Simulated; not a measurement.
# LuPdO2 in the infinite layer structure: parallel and opposed starts

Several magnetic starts are tried on LuPdO2 in the infinite layer structure.

Main program and level: unnamed code; PBE with U = 1.6 eV on Pd d, ortho-atomic projectors; plane waves, U on orthogonalised atomic orbitals unless named otherwise, collinear spin, no spin–orbit coupling.

### Step 1. The starting structure

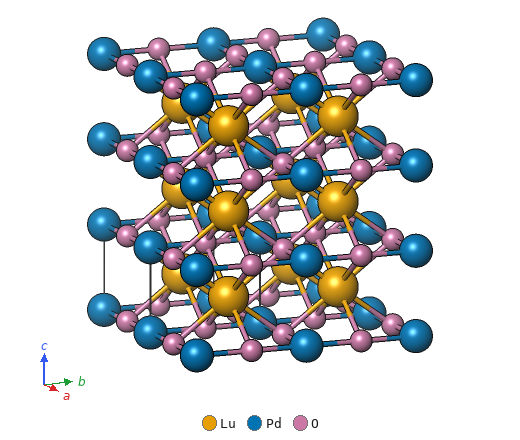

The cell as given, slightly off an axis (lutetium orange, palladium blue, oxygen pink). 2×2×3 cells are drawn. Some periodic images of atoms are drawn too.

This cell was built for the study (infinite layer prototype, lattice guessed from radii), not taken from an experiment; the compound need not form in this structure.

The cell was relaxed beforehand under PBEsol with U = 2 eV on Pd d, ortho-atomic projectors, from parallel moments.

### Step 2. Probe run

One run in the crystal's own cell, under PBE with U = 1.6 eV on Pd d, ortho-atomic projectors, shows which elements keep a moment. Transition or f elements with 0.3 μB or more enter the spin model; moments induced on other atoms do not.

File input.yaml:

```yaml
crystal:
  lattice:
    - [4.055748679, 0.0, 0.0]
    - [0.0, 4.055748679, 0.0]
    - [0.0, 0.0, 2.974053491]
  atoms:
    - { symbol: Lu, position: [0.5, 0.5, 0.5] }
    - { symbol: Pd, position: [0.0, 0.0, 0.0], spin: 1.0 }
    - { symbol: O, position: [0.5, 0.0, 0.0] }
    - { symbol: O, position: [0.0, 0.5, 0.0] }
magnetization:
  spin_polarized: true
kpoints:
  mp_grid: { grid: [6, 6, 9] }
hamiltonian:
  xc: pbe
  hubbard:
    sites: [{ species: Pd, l: d, u_eff: 1.6 }]
    projectors: ortho-atomic
scf:
  occupations: { method: fermi_dirac, width: 0.05 }
output:
  eigenvalues: true
```

Command:

```console
> dft run input.yaml --threads 4 --pin off --max-ram 8192MiB --backend cpu --events-out ev --progress --plain --runs-dir out
```

Numbers of over 12 decimals in the logs are rounded to 6 here.

Log:

```text
Engine: dft, aarch64-unknown-linux-gnu
Pseudopotentials: kind: paw
Pseudopotential: Lu, paw, valence charge 25, recommended cutoff 420 eV (normal), Lu.paw
Pseudopotential: Pd, paw, valence charge 18, recommended cutoff 420 eV (normal), Pd.paw
Pseudopotential: O, paw, valence charge 6, recommended cutoff 420 eV (normal), O.paw
Functional definition: PBE
  parameter kappa = 0.804
  parameter beta = 0.066725
  exchange = pbe_x(kappa = kappa, mu = beta*pi^2/3)
  correlation = pbe_c(beta = beta)
Crystal: 4 atoms, lattice volume = 48.920 Å³
Basis set: ecut = 420 eV, 953 PW (Γ)
Bands: 34, of which v1, the nominal top of the filled ones, is band 28 counted from 1 (27 counted from 0)
Symmetry: 16 space group operations
Space group: P4/mmm (ITA 123), of the structure as read, at distance tolerance 3.7e-5 Å
Magnetic group: BNS 123.339 (UNI 999), of the structure as read, at distance tolerance 3.7e-5 Å
k-points: 50 of 324
Non-local potential: Lu, projectors of the file, l = 0: 3, l = 1: 2, l = 2: 2, l = 3: 3
Non-local potential: Pd, projectors of the file, l = 0: 2, l = 1: 2, l = 2: 2, l = 3: 1
Non-local potential: O, projectors of the file, l = 0: 2, l = 1: 2, l = 2: 1
PAW form: soft (Blöchl's): semilocal exchange-correlation on the pseudo side does not see the compensation charge
PAW one-centre angular grid: Lu, 590 points (default); XC on 64 Gauss nodes
PAW one-centre angular grid: Pd, 590 points (default); XC on 64 Gauss nodes
PAW one-centre angular grid: O, 110 points (default); XC on 64 Gauss nodes
Initial density: superposition of atomic densities (chi_scale 0.1, normalization cell, long waves kept (reshape's long-wave potential 0.01 eV rms))
Starting moments: Σ|m| = 1 μB on 1 of 4 sites
Initial wavefunctions: pseudopotential atomic-orbital guess
Functional: x = pbe(κ = 0.804, μ = 0.219515), c = pbe(β = 0.066725)
SCF iter   1: F=—  HF=-22850.251722 eV  |F-HF|=—  |Δ(HF+E_count)|=         —  Δρ=1.70e-1 (↑1.70e-1 ↓1.52e-1)  dr2=1.06e2  dr2_m=9.73e-2  M=0.681 μB ∫|m|=0.964 μB  β_m=0.30  ethr=3.10e-3  ⟨swp⟩=5.5  Hψ=15454  notcnv=0
preconditioner: auto → Kerker (q_TF=auto, 2.782 Å⁻¹)  [metal: Δε(μ)=0.006 eV  Ē_g=14.220 eV  σ=0.050 eV  W_gap=0.03  n_scr=18 (ndim 8)  ℏωp=35.6 eV  f_vac=0.000  D(μ)=3.55/eV (n_scr^D=38)]
spin=Collinear: Kerker preconditioning applied to the charge; magnetization (m = ρ↑ − ρ↓) channel mixes plain (no charge-response kernel on spin).
SCF iter   2: F=—  HF=-22841.891581 eV  |F-HF|=—  |Δ(HF+E_count)|=    8.36e0  Δρ=5.17e-2 (↑4.48e-2 ↓5.17e-2)  dr2=3.68e0  dr2_m=3.27e-1  M=0.209 μB ∫|m|=0.311 μB  β_m=0.30  ethr=3.10e-3  ⟨swp⟩=4.2  Hψ=10090  notcnv=0  defer=16
[...]
iter 16 did not close the SCF: its close was put off for a magnetic moment that had not settled (scf_convergence_deferred on its scf_iter line)
SCF iter  16: F=-22841.053819 eV  HF=-22841.053819 eV  |F-HF|=2.91e-9  |Δ(HF+E_count)|=   9.71e-9  Δρ=2.34e-6 (↑1.65e-6 ↓2.34e-6)  dr2=4.27e-9  dr2_m=1.08e-9  M=-0.000 μB ∫|m|=0.000 μB  β_m=0.95  ethr=5.66e-11  ⟨swp⟩=2.1  Hψ=12481  notcnv=0
SCF iter  17: F=-22841.053819 eV  HF=-22841.053819 eV  |F-HF|=8.00e-11  |Δ(HF+E_count)|=  1.38e-10  Δρ=3.17e-7 (↑2.53e-7 ↓3.17e-7)  dr2=8.76e-11  dr2_m=1.32e-11  M=-0.000 μB ∫|m|=0.000 μB  ethr=7.76e-12  ⟨swp⟩=2.1  Hψ=12121  notcnv=0
SCF 1 converged in 17 iterations: F = -22841.053819 eV  dr2 = 8.76e-11
[...]
WARN: the starting moments were not kept: the SCF closed with an absolute magnetisation of 3.9e-6 μB, where they sum to 1 μB in size (1 site). That is at most 0.1 of that sum. Measured as dr2_m measures the in/out step, that magnetisation stands 2.7e-12 eV from none, at or under the dr2_threshold of 1.0e-7 eV: it is no larger than a step whose dr2_m would equal this threshold. The system may hold no moment; this SCF  [...]
SCF converged after 17 iterations
Magnetization: -0.0000 μB (27.5000 up, 27.5000 down)
Absolute magnetization: 0.0000 μB (∫|ρ↑−ρ↓|, with the PAW one-centre terms)
Spin contamination: 0.0000 ħ² per cell (⟨S²⟩ above its minimum at these occupations)
Per-site moments (μB) at R_I (Å): [(-5.247510387089434e-7, 1.037298), (-6.487248600101513e-7, 0.836498), (4.275269225089476e-7, 0.836498), (4.2752692306941935e-7, 0.836498)]
Free energy (F): -22841.053819 eV
Harris-Foulkes:  -22841.053819 eV  (|F-HF|=8.00e-11)
Internal energy: -22841.049791 eV  (E = F + TS)
E sigma→0 (E₀):  -22841.051805 eV
Entropy (-TS):   -0.004028 eV (-1.007 meV/atom)
Fermi energy:    18.080675 eV
--- Per-component energies (eV) ---
  E_band       = -27.902958
  E_kinetic    = 1285.176593
  E_local      = -8444.801194  (includes V_loc(G=0)·N_el)
  E_nonlocal   = 892.133213
  E_hartree    = 3476.314652
  E_xc         = -535.817480
  E_vxc        = -660.267259  (∫ρ·V_xc dr)
  E_hubbard    = 0.592042  (on-site DFT+U / exact-exchange correction)
  E_vhub       = -6.014218  (the Hubbard potential's part of the band-sum identity)
  E_paw        = -11440.439933  (= ΣΔE_a)
  E_vpaw       = -46.764460  (= ΣTr[D̂ρ^β])
  E_aug_tail   = 0.005075  (compensation charges beyond the density's cutoff)
  E_ewald      = -8074.212761
  E_smearing   = -0.004028  (= −TS)
  E_closure    = 0.000000  (closes the sum)
  Σ components = -22841.053819   (vs F -22841.053819, Δ=0.00e0)
--- Band table (eV; the first three rows and the last of 100) ---
  k-point 0 ↑: bands = [... 24 lower, 14.5882, 14.7358, 14.7358, 16.0843, 16.6953, 18.6883, 21.1154, 21.4547, ... 2 higher]
  k-point 1 ↑: bands = [... 24 lower, 14.1831, 14.6052, 14.6052, 16.1001, 17.2946, 19.0222, 21.4392, 21.5542, ... 2 higher]
  k-point 2 ↑: bands = [... 24 lower, 14.2911, 14.2911, 14.6680, 16.1302, 18.9693, 19.7631, 21.3943, 22.5045, ... 2 higher]
  k-point 49 ↓: bands = [... 24 lower, 16.0160, 16.4741, 16.6784, 18.2187, 20.0991, 20.0991, 20.9571, 21.5218, ... 2 higher]
Occupation matrices written to <dir>
```

Wall time 9.7 s (4 threads of Arm Neoverse N1, shared host); peak memory 0.46 GiB.

In the SCF lines HF is the Harris–Foulkes energy and dr2 the Hartree energy of the density residual, in eV; the loop may stop once dr2 is under the threshold and the program's other checks hold. Hψ counts applications of the Hamiltonian.

No atom keeps a moment above 0.05 μB.

The run ends non-magnetic; no element reaches 0.3 μB.

### Step 3. Parallel start

The parallel start is run again with a narrower occupation width, which is kinder to small moments.

input.yaml: that of step 2 with these lines changed.

```diff
@@ -20,3 +20,3 @@
 scf:
-  occupations: { method: fermi_dirac, width: 0.05 }
+  occupations: { method: fermi_dirac, width: 0.04 }
 output:
```

Log:

```text
[...]
Crystal: 4 atoms, lattice volume = 48.920 Å³
Basis set: ecut = 420 eV, 953 PW (Γ)
Bands: 34, of which v1, the nominal top of the filled ones, is band 28 counted from 1 (27 counted from 0)
[... 1 set-up line left out ...]
[...]
k-points: 50 of 324
[...]
Starting moments: Σ|m| = 1 μB on 1 of 4 sites
[...]
SCF iter   1: F=—  HF=-22850.246488 eV  |F-HF|=—  |Δ(HF+E_count)|=         —  Δρ=1.70e-1 (↑1.70e-1 ↓1.52e-1)  dr2=1.06e2  dr2_m=9.81e-2  M=0.681 μB ∫|m|=0.966 μB  β_m=0.30  ethr=3.10e-3  ⟨swp⟩=5.5  Hψ=15522  notcnv=0
[...]
SCF iter  17: F=-22841.053139 eV  HF=-22841.053139 eV  |F-HF|=2.91e-11  |Δ(HF+E_count)|=  3.75e-10  Δρ=3.05e-7 (↑3.05e-7 ↓2.02e-7)  dr2=7.80e-11  dr2_m=1.12e-11  M=0.000 μB ∫|m|=0.000 μB  ethr=5.04e-12  ⟨swp⟩=2.2  Hψ=12573  notcnv=0
SCF 1 converged in 17 iterations: F = -22841.053139 eV  dr2 = 7.80e-11
[...]
SCF converged after 17 iterations
Magnetization: 0.0000 μB (27.5000 up, 27.5000 down)
Absolute magnetization: 0.0000 μB (∫|ρ↑−ρ↓|, with the PAW one-centre terms)
[...]
Per-site moments (μB) at R_I (Å): [(4.0963902751616734e-7, 1.037298), (-8.395154051957396e-7, 0.836498), (2.825488615894606e-7, 0.836498), (2.825488614885835e-7, 0.836498)]
Free energy (F): -22841.053139 eV
[...]
Internal energy: -22841.050884 eV  (E = F + TS)
E sigma→0 (E₀):  -22841.052011 eV
Entropy (-TS):   -0.002255 eV (-0.564 meV/atom)
Fermi energy:    18.075744 eV
[...]
--- Band table (eV; the first three rows and the last of 100) ---
  k-point 0 ↑: bands = [... 24 lower, 14.5881, 14.7337, 14.7337, 16.0823, 16.6976, 18.6876, 21.1161, 21.4552, ... 2 higher]
  k-point 1 ↑: bands = [... 24 lower, 14.1831, 14.6032, 14.6032, 16.0982, 17.2969, 19.0216, 21.4398, 21.5549, ... 2 higher]
  k-point 2 ↑: bands = [... 24 lower, 14.2892, 14.2892, 14.6662, 16.1283, 18.9715, 19.7625, 21.3950, 22.5052, ... 2 higher]
  k-point 49 ↓: bands = [... 24 lower, 16.0145, 16.4727, 16.6770, 18.2177, 20.1007, 20.1007, 20.9556, 21.5226, ... 2 higher]
Occupation matrices written to <dir>
```

It took 8.9 s on 4 threads; peak memory 0.46 GiB; 33 s of CPU time.

No atom keeps a moment above 0.05 μB.

The run ends non-magnetic.

### Step 4. Compensated q=(1/2,1/2,0) +− start

Some crystals lose a parallel moment but keep an opposed one, so this pattern is tried.

input.yaml, the sections that differ from step 3:

```yaml
crystal:
  lattice:
    - [8.111497358, 0.0, 0.0]
    - [4.055748679, 4.055748679, 0.0]
    - [0.0, 0.0, 2.974053491]
  atoms:
    - { symbol: Lu, position: [0.0, 0.5, 0.5] }
    - { symbol: Lu, position: [0.5, 0.5, 0.5] }
    - { symbol: Pd, position: [0.0, 0.0, 0.0], spin: 1.0 }
    - { symbol: Pd, position: [0.5, 0.0, 0.0], spin: -1.0 }
    - { symbol: O, position: [0.25, 0.0, 0.0] }
    - { symbol: O, position: [0.75, 0.0, 0.0] }
    - { symbol: O, position: [0.75, 0.5, 0.0] }
    - { symbol: O, position: [0.25, 0.5, 0.0] }
output:
  eigenvalues: true
  write_density: true
  write_potential: true
  elf: true
  volumetric_format: npy
# magnetization, kpoints, hamiltonian, scf: as in step 3
```

Log:

```text
[...]
Crystal: 8 atoms, lattice volume = 97.841 Å³
Basis set: ecut = 420 eV, 1901 PW (Γ)
Bands: 68, of which v1, the nominal top of the filled ones, is band 55 counted from 1 (54 counted from 0)
[... 1 set-up line left out ...]
[...]
k-points: 50 of 324
[...]
Starting moments: Σ|m| = 2 μB on 2 of 8 sites
[...]
k-point 1 ↑: bands = [... 51 lower, 15.8594, 16.1564, 16.4762, 16.4762, 17.2338, 19.0391, 19.5066, 20.9807, ... 9 higher]
  k-point 2 ↑: bands = [... 51 lower, 16.1411, 16.1868, 16.3172, 16.3172, 18.9094, 19.7788, 20.5522, 20.7686, ... 9 higher]
  k-point 49 ↓: bands = [... 51 lower, 15.5481, 16.9454, 16.9454, 18.8894, 18.8894, 19.9767, 19.9767, 21.3177, ... 9 higher]
Occupation matrices written to <dir>
[key lines of the parts left out:]
SCF converged after 18 iterations
Magnetization: 0.0000 μB (55.0000 up, 55.0000 down)
Free energy (F): -45682.091399 eV
Fermi energy:    17.971164 eV
```

It took 23 s on 4 threads; peak memory 0.85 GiB; 88 s of CPU time.

No atom keeps a moment above 0.05 μB.

The run ends non-magnetic.

### Step 5. Compensated q=(0,1/2,0) +− start

Some crystals lose a parallel moment but keep an opposed one, so this pattern is tried.

This run holds the same structure in another cell (a 8.111 → 4.056 Å, b 5.736 → 8.111 Å, γ 45.0 → 90.0°).

input.yaml, the sections that differ from step 4:

```yaml
crystal:
  lattice:
    - [4.055748679, 0.0, 0.0]
    - [0.0, 8.111497358, 0.0]
    - [0.0, 0.0, 2.974053491]
  atoms:
    - { symbol: Lu, position: [0.5, 0.25, 0.5] }
    - { symbol: Lu, position: [0.5, 0.75, 0.5] }
    - { symbol: Pd, position: [0.0, 0.0, 0.0], spin: 1.0 }
    - { symbol: Pd, position: [0.0, 0.5, 0.0], spin: -1.0 }
    - { symbol: O, position: [0.5, 0.0, 0.0] }
    - { symbol: O, position: [0.5, 0.5, 0.0] }
    - { symbol: O, position: [0.0, 0.25, 0.0] }
    - { symbol: O, position: [0.0, 0.75, 0.0] }
kpoints:
  mp_grid: { grid: [6, 3, 9] }
output:
  eigenvalues: true
# magnetization, hamiltonian, scf: as in step 4
```

Log:

```text
[...]
Crystal: 8 atoms, lattice volume = 97.841 Å³
Basis set: ecut = 420 eV, 1895 PW (Γ)
Bands: 68, of which v1, the nominal top of the filled ones, is band 55 counted from 1 (54 counted from 0)
Symmetry: 8 space group operations
[...]
k-points: 40 of 162
[...]
Starting moments: Σ|m| = 2 μB on 2 of 8 sites
[...]
k-point 1 ↑: bands = [... 51 lower, 14.6376, 15.8752, 16.0981, 16.5030, 17.2969, 17.4881, 18.4596, 19.0216, ... 9 higher]
  k-point 2 ↑: bands = [... 51 lower, 14.6662, 15.7742, 16.1283, 16.1970, 17.6199, 18.9716, 19.7624, 19.8886, ... 9 higher]
  k-point 39 ↓: bands = [... 51 lower, 16.2728, 16.6875, 16.9594, 18.6530, 19.0016, 19.8928, 20.0369, 20.6255, ... 9 higher]
Occupation matrices written to <dir>
[key lines of the parts left out:]
SCF converged after 17 iterations
Magnetization: 0.0000 μB (55.0000 up, 55.0000 down)
Free energy (F): -45682.106278 eV
Fermi energy:    18.075756 eV
```

Elapsed: 17 s, on 4 threads; peak memory 0.76 GiB.

No atom keeps a moment above 0.05 μB.

The run ends non-magnetic.

### Step 6. Results

| Quantity | Value |
| --- | --- |
| start “parallel +” | non-magnetic |
| start “compensated q=(1/2,1/2,0) +−” | non-magnetic |
| start “compensated q=(0,1/2,0) +−” | non-magnetic |

**Reading.** LuPdO2 in the infinite layer structure keeps no moment at this level from any start that finished. The cell was built from a prototype and relaxed; a distortion that needs a larger cell, or another structure that the compound may prefer, is not captured.

[Logs and program files are shortened in this print: banners, set-up blocks, solver, clock and traceback lines can be left out without a mark of their own.]

[Logs are printed without paths, hosts, clocks, repeated set-up lines and the standing remarks that a program may print on its own settings, such as how far it seeks lower states.]

[Hosts, paths, dates, database ids (printed as entryN), source tags and the programs' standing remarks are cut or masked in the printed files.]

[Where a cell is said to come from a database of computed structures, the database is the Materials Project.]
